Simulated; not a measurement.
# 1T-BiTeBr, 4 layers from above and from the side

1T-BiTeBr, 4 layers; a = 4.281 Å in the plane. Cell and atoms were relaxed with PBE with D3(BJ) dispersion.

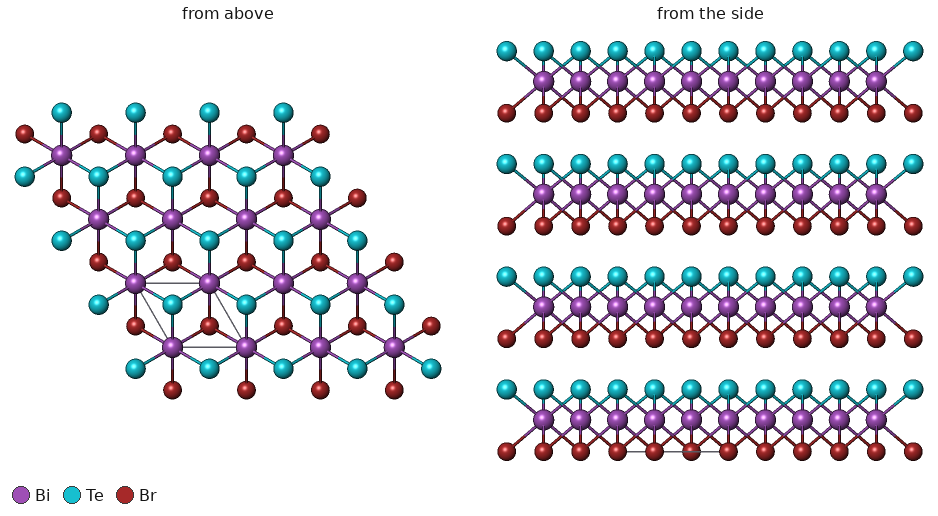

Four layers lie on one another. The gap between them, from the highest nuclei of one to the lowest of the next, measures 2.92 or 2.94 Å, and no bonds cross it. The closest atoms on its two sides are 3.84 Å apart. Around each Bi lie three Te and three Br, at the corners of an octahedron, 3.03–3.08 Å away. Seen from above, the upper and lower neighbours of Bi show at different places, turned by about 60°, which tells the octahedron from a prism.

Run time: 13 min on 4 threads of Arm Neoverse V1, shared host (cell relaxation, PBE-D3(BJ), BiTeBr, 12 atoms, k-mesh 12×12×1, cutoff 420 eV).
